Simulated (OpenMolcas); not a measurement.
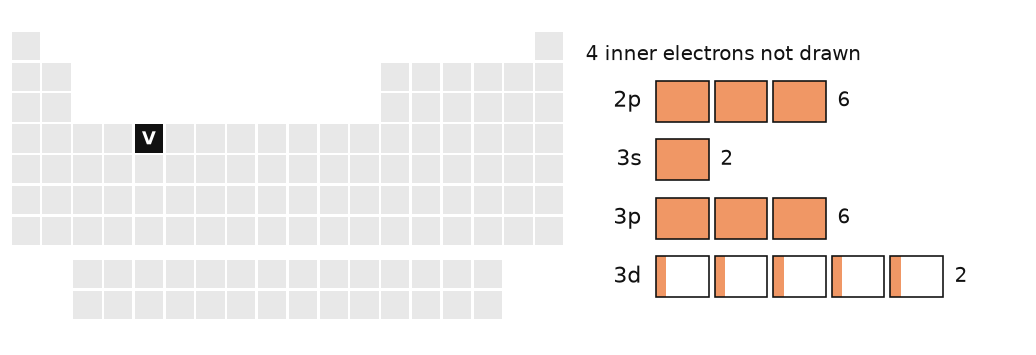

Left, the place of vanadium in the periodic table; right, the outer shells of the leading configuration of the lowest level: a box for each of the 2l + 1 orbitals, shaded by the share of the shell that is filled, with the electron count at the right.

## Multiconfigurational calculation, with input and output: V³⁺ complex

V³⁺ with 6 ligands (F; octahedron, 2.151 Å), embedded in KCdF3 by model potentials and point charges, whose field is part of the energies. Computed at this level: state-averaged SS-CASPT2, IPEA shift 0.25, imaginary shift 0.1 hartree, closed shells 3s 3p of the metal and the valence shells of the ligands correlated, active space 2 electrons in the shell 3d, basis ANO-RCC-VTZP on the metal and ANO-RCC-VDZP on the ligands, DKH2 scalar Hamiltonian, spin-orbit coupling by RASSI with atomic mean-field integrals (OpenMolcas).

Input:
```
&GATEWAY
Basis set
V.ANO-RCC-VTZP.
V1 0.0 0.0 0.0 Angstrom
End of basis
Basis set
F.ANO-RCC-VDZP.
L1 2.151000 0.000000 0.000000 Angstrom
L2 0.000000 2.151000 0.000000 Angstrom
L3 0.000000 0.000000 2.151000 Angstrom
End of basis
Basis set
K.EMB-AIMP.Lopez-Moraza.0s.0s.ECP.KCdF3.
PseudoCharge
* 16 symmetry-unique lattice sites within 7.6 angstrom
End of basis
Basis set
Cd.EMB-AIMP.Lopez-Moraza.0s.0s.ECP.KCdF3.
PseudoCharge
* 13 symmetry-unique lattice sites within 7.6 angstrom
End of basis
Basis set
F.EMB-AIMP.Lopez-Moraza.0s.0s.ECP.KCdF3.
PseudoCharge
* 27 symmetry-unique lattice sites within 7.6 angstrom
End of basis
Symmetry
XYZ
AngMom=0.0 0.0 0.0
AMFI
RICD
XField
1533 Angstrom 0
* Evjen-weighted lattice charges
&SEWARD
&RASSCF
FileOrb=start.orb
Symmetry=1
Spin=3
nActEl=2 0 0
Inactive=18 21
Ras2=5 0
CIRoot=10 10 1
SDav=10
CIMx=300
Iter=150 100
PrWF=0.3
OrbListing=Nothing
MaxOrb=0
LevShft=1.0
>>> COPY $Project.JobIph JOB001
&RASSCF
FileOrb=start.orb
Symmetry=1
Spin=1
nActEl=2 0 0
Inactive=18 21
Ras2=5 0
CIRoot=15 15 1
SDav=15
CIMx=300
Iter=150 100
PrWF=0.3
OrbListing=Nothing
MaxOrb=0
LevShft=1.0
>>> COPY $Project.JobIph JOB002
&RASSI
NrOfJobIphs=2 10 15
1 2 3 4 5 6 7 8 9 10
1 2 3 4 5 6 7 8 9 10 11 12 13 14 15
IphNames
JOB001
JOB002
EJob
SpinOrbit
DIPRint=1.0
SOCoupling=1000.0
Subsets=2
Property=9
'ANGMOM' 1 'ANGMOM' 2 'ANGMOM' 3 'MLTPL  1' 1 'MLTPL  1' 2 'MLTPL  1' 3
'AMFI' 1 'AMFI' 2 'AMFI' 3
SOProperty=3
'ANGMOM' 1 'ANGMOM' 2 'ANGMOM' 3
>>> COPY JOB001 $Project.JobIph
&CASPT2
Multistate=10 1 2 3 4 5 6 7 8 9 10
NoMult
Frozen=5 6
IPEA=0.25
Imaginary=0.1
MaxIter=60
WThr=0.0 0.3 0.05
PrWF=0.5
NoMix
>>> COPY JOB002 $Project.JobIph
&CASPT2
Multistate=15 1 2 3 4 5 6 7 8 9 10 11 12 13 14 15
NoMult
Frozen=5 6
IPEA=0.25
Imaginary=0.1
MaxIter=60
WThr=0.0 0.3 0.05
PrWF=0.5
NoMix
```

The file start.orb holds starting orbitals from an earlier step. A driver script formed the levels outside the program, from RASSI's spin-orbit matrix and the CASPT2 energies (for multi-state variants, the effective Hamiltonian), averaged over the components of each term or state. The log and the time are those of the CASPT2 step.

Hardware: 1 thread of Arm Neoverse V2, 24 GiB of memory available, shared host.

Launched with:
```bash
OMP_NUM_THREADS=1 MOLCAS_MEM=2457 MOLCAS_PROJECT=a pymolcas a.inp > a.log  # once for each step of the input, in one work folder
```

The program's output (extracts):
```
--- CASPT2 ---
Orbital specifications:
      -----------------------

      Symmetry species                           1   2
                                                ag  au
      Frozen orbitals                            5   6
      Inactive orbitals                         13  15
      Active orbitals                            5   0
      Secondary orbitals                        49  50
      Deleted orbitals                           0   0
      Number of basis functions                 72  71
Type of calculation                        SS-CASPT2
      Fock operator                              state-specific
      IPEA shift                                 0.25
      Real shift                                 0.00
      Imaginary shift                            0.10
      The input orbitals will be transformed to quasi-canonical
Reference energy:       -1547.2689652413
      E2 (Non-variational):      -1.6045083774
      Shift correction:          -0.0010200598
      E2 (Variational):          -1.6055284372
      Total energy:           -1548.8744936785
      Residual norm:              0.0000001008
      Reference weight:           0.73403
      Contributions to the CASPT2 correlation energy
      Active & Virtual Only:         -0.0061080185
      One Inactive Excited:          -0.1258440842
      Two Inactive Excited:          -1.4725562747
Reference energy:       -1547.2689652413
      E2 (Non-variational):      -1.6045041149
      Shift correction:          -0.0010200187
      E2 (Variational):          -1.6055241336
      Total energy:           -1548.8744893750
      Residual norm:              0.0000001005
      Reference weight:           0.73403
      Contributions to the CASPT2 correlation energy
      Active & Virtual Only:         -0.0061080239
      One Inactive Excited:          -0.1258398151
      Two Inactive Excited:          -1.4725562759
::    CASPT2 Root  1     Total energy:  -1548.87449368
::    CASPT2 Root  2     Total energy:  -1548.87448937
::    CASPT2 Root  3     Total energy:  -1548.87446624
::    CASPT2 Root  4     Total energy:  -1548.82867833
::    CASPT2 Root  5     Total energy:  -1548.82851244
::    CASPT2 Root  6     Total energy:  -1548.82867594
::    CASPT2 Root  7     Total energy:  -1548.77864625
::    CASPT2 Root  8     Total energy:  -1548.77995915
::    CASPT2 Root  9     Total energy:  -1548.78003997
::    CASPT2 Root 10     Total energy:  -1548.77998925
--- CASPT2 ---
Orbital specifications:
      -----------------------

      Symmetry species                           1   2
                                                ag  au
      Frozen orbitals                            5   6
      Inactive orbitals                         13  15
      Active orbitals                            5   0
      Secondary orbitals                        49  50
      Deleted orbitals                           0   0
      Number of basis functions                 72  71
Type of calculation                        SS-CASPT2
      Fock operator                              state-specific
      IPEA shift                                 0.25
      Real shift                                 0.00
      Imaginary shift                            0.10
      The input orbitals will be transformed to quasi-canonical
Reference energy:       -1547.2043075794
      E2 (Non-variational):      -1.6202964625
      Shift correction:          -0.0010421052
      E2 (Variational):          -1.6213385678
      Total energy:           -1548.8256461472
      Residual norm:              0.0000005986
      Reference weight:           0.73113
      Contributions to the CASPT2 correlation energy
      Active & Virtual Only:         -0.0131434592
      One Inactive Excited:          -0.1267061409
      Two Inactive Excited:          -1.4804468624
Reference energy:       -1547.2043075794
      E2 (Non-variational):      -1.6199306018
      Shift correction:          -0.0010423561
      E2 (Variational):          -1.6209729579
      Total energy:           -1548.8252805373
      Residual norm:              0.0000005526
      Reference weight:           0.73123
      Contributions to the CASPT2 correlation energy
      Active & Virtual Only:         -0.0130699596
      One Inactive Excited:          -0.1264849131
      Two Inactive Excited:          -1.4803757291
::    CASPT2 Root  1     Total energy:  -1548.82564615
::    CASPT2 Root  2     Total energy:  -1548.82528054
::    CASPT2 Root  3     Total energy:  -1548.82528394
::    CASPT2 Root  4     Total energy:  -1548.82203822
::    CASPT2 Root  5     Total energy:  -1548.82187876
::    CASPT2 Root  6     Total energy:  -1548.77039199
::    CASPT2 Root  7     Total energy:  -1548.77039063
::    CASPT2 Root  8     Total energy:  -1548.77031571
::    CASPT2 Root  9     Total energy:  -1548.77329693
::    CASPT2 Root 10     Total energy:  -1548.75576434
::    CASPT2 Root 11     Total energy:  -1548.75607217
::    CASPT2 Root 12     Total energy:  -1548.75606327
::    CASPT2 Root 13     Total energy:  -1548.72091129
::    CASPT2 Root 14     Total energy:  -1548.72092426
::    CASPT2 Root 15     Total energy:  -1548.64511541
```

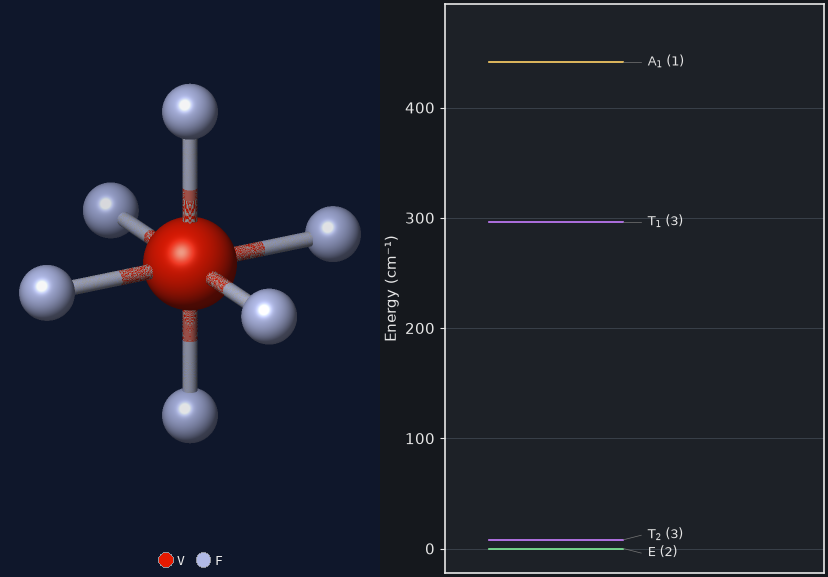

V³⁺ (3d²) as a dopant in KCdF₃, a cluster with its 6 nearest F⁻ at 2.151 Å (octahedron) embedded in model potentials and point charges; the geometry was set, not optimised, and its levels. Labels give the representation in O, Td, D4 or D3 as the site allows (double group for half-integer spin) where it could be assigned and, in brackets, the degeneracy; spin-free states, where drawn, share the zero of the spin-orbit levels. The ground level is E, doubly degenerate, 100 % from states of spin multiplicity 3. Its principal g values are all close to zero. The next level lies at 7.9 cm⁻¹ (T₂).

Key numbers:

- outcome: converged
- energy of the lowest spin-free term: −1548.87448 hartree
- energy of the lowest spin-orbit level: −1548.87520 hartree
- CASPT2 correlation energy: −1.6055 hartree
- largest spread among components of a term: 80.2 cm⁻¹
- lowest reference weight: 0.728
- wall time: 74 s
- peak memory: 0.2 GiB

Notes:

The components of ¹T2, which symmetry makes degenerate, are split by 80 cm⁻¹ in CASPT2, and those of 1 more by over 50 cm⁻¹. This is an artefact; the levels of such states rest on averages and are uncertain by about as much. To bear in mind: the geometry is set by hand, with no relaxation.
